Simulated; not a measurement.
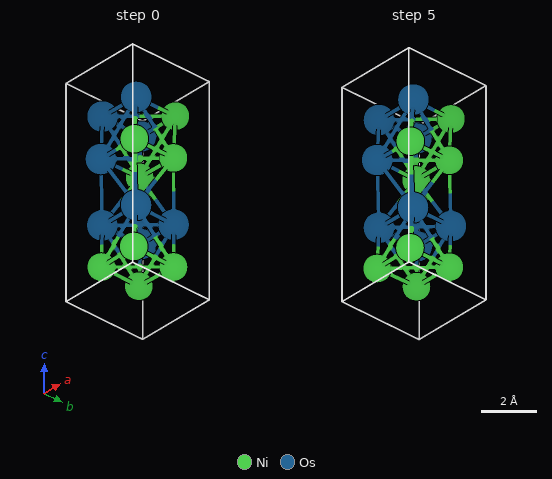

The structure of a crystal of NiOs (a generated structure, set up in P1) (coarse preliminary run) before (left) and after (right) a relaxation, at one scale.

Style: ball-and-stick. Shown: the cell of the calculation, from a free direction.

Case: elements placed on the hcp lattice at random.

Level of theory: DFT r2SCAN, scalar-relativistic, plane waves, PAW.

The input:
```yaml
crystal:
  lattice:
    - [2.6297632, -4.55488344, 0.0]
    - [2.62976318, 4.55488344, 0.0]
    - [0.0, 0.0, 8.41524222]
  atoms:
    - { symbol: Ni, position: [0.339363302, 0.1662350123, 0.1259401958], spin: 2.0 }
    - { symbol: Ni, position: [0.8292808077, 0.1637181904, 0.1311023135], spin: 2.0 }
    - { symbol: Ni, position: [0.8349647902, 0.1662374029, 0.6239498366], spin: 2.0 }
    - { symbol: Ni, position: [0.3267489138, 0.6659039843, 0.1267982037], spin: 2.0 }
    - { symbol: Ni, position: [0.3373070464, 0.6664304583, 0.6237691109], spin: 2.0 }
    - { symbol: Ni, position: [0.8386401658, 0.6732669747, 0.1233796464], spin: 2.0 }
    - { symbol: Ni, position: [0.8323484319, 0.6780789043, 0.625068887], spin: 2.0 }
    - { symbol: Ni, position: [0.6739388088, 0.8410927941, 0.8735399704], spin: 2.0 }
    - { symbol: Os, position: [0.3276068977, 0.1708900261, 0.6237365279] }
    - { symbol: Os, position: [0.6721853419, 0.3300173598, 0.3777641048] }
    - { symbol: Os, position: [0.6695050392, 0.3341961569, 0.874772444] }
    - { symbol: Os, position: [0.1618837106, 0.333195985, 0.377794676] }
    - { symbol: Os, position: [0.1604047813, 0.3371758476, 0.877672696] }
    - { symbol: Os, position: [0.6609185838, 0.8293571315, 0.3763424846] }
    - { symbol: Os, position: [0.1667568401, 0.8306488083, 0.3767846576] }
    - { symbol: Os, position: [0.1655332742, 0.8318067034, 0.8707937327] }
  symmetry: { detect: false }
basis:
  ecutwfc: 500
kpoints:
  mp_grid: { grid: [3, 3, 2], shift: [0.0, 0.0, 0.5] }
hamiltonian:
  xc: r2scan
scf:
  occupations: { method: gaussian, width: 0.1 }
  lower_state_search: "off"
output:
  forces: true
  stress: true
  eigenvalues: true
  populations: true
magnetization:
  spin_polarized: true
relax:
  adjacent_minimum: "off"
  f_tol: 0.04
  max_steps: 50
  cell: { stress_tol: 0.3 }
```

Command:
```bash
dft run input.yaml --threads 4 --pin off --max-ram 9216MiB --backend cpu --events-out ev --progress --plain --runs-dir out
```

Q: Summarise the run.

A: After 4 accepted moves (5 points after the start) the energy has fallen by 0.225 eV per cell of the calculation. The largest force component goes from 0.83 to 0.011 eV/Å. The pressure goes from −1.38 to −0.03 GPa. The SCF was repeated once at an unchanged geometry on a basis and grid sized afresh for the cell, which shifted the energy by 1.5 meV per cell of the calculation at most. The largest move relative to the cell is that of Os16, 0.065 Å along [−1 −2 2]. Largest moves by element: Os 0.065 Å, Ni 0.060 Å. The volume changes by −0.8 %, with a = b 5.260 → 5.287 Å (+0.5 %), c 8.415 → 8.265 Å (−1.8 %). Some distances before and after: Ni4–Ni6 2.587 → 2.695 Å, Ni4–Ni8 2.654 → 2.546 Å, Ni6–Os10 2.651 → 2.558 Å, Ni4–Ni6 (another image) 2.673 → 2.592 Å. The space group (tolerance 0.01 Å) goes from P1 (No. 1) to P3m1 (No. 156).

Limits of the set-up: the k-point mesh is coarse for a cell with partly filled bands.

Time and hardware: the r2SCAN cell relaxation behind this (16 atoms in its input) needed 5.2 min (wall time) on 4 threads of Intel Xeon 6975P-C (Granite Rapids), with a peak memory of 1.8 GiB. The host was shared with other jobs. The program was a development build.
